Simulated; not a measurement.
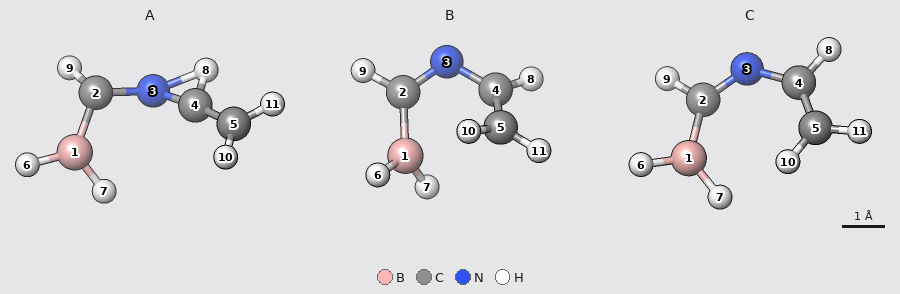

3 geometries from one relaxation of C3H6BN, in shuffled order. The picture is a ball-and-stick view, seen at a tilt.

The run was meant to prepare an end point of a later path (hydrogen shift) calculation, from a guessed geometry; whether the relaxed structure still is that end point isn't judged here.

Level of theory: RKS B3LYP/cc-pVDZ. (no spin polarisation; force threshold 0.02 eV/Å; at most 50 steps)

**Order the frames from highest to lowest energy.**

A, C, B. They are steps 0, 8, 23, at +5.196 eV, +0.453 eV relative to the last. Over 22 accepted moves (23 points after the start) the energy falls by 5.196 eV. Largest force component: 8.2 eV/Å at the start, 0.013 eV/Å at the end. The line search rejected the trial step at point 21 of the run, counted from 0. The atom that moves furthest after the best rigid fit is H10 (1.51 Å). Largest moves by element: H 1.51 Å, C 0.82 Å, B 0.76 Å, N 0.72 Å. Among the contacts that change: N3–H8 1.374 → 2.105 Å, C2–N3 1.442 → 1.300 Å, N3–C4 1.278 → 1.387 Å, C2–H9 1.154 → 1.104 Å. Bond angles that change, for instance: N3–C4–C5 171.8° → 123.8°, N3–C4–H8 70.4° → 115.4°, C2–N3–C4 127.5° → 112.6°. The run took 49 s on 2 threads of Arm Neoverse V2, on a shared host, peak memory 0.2 GiB.
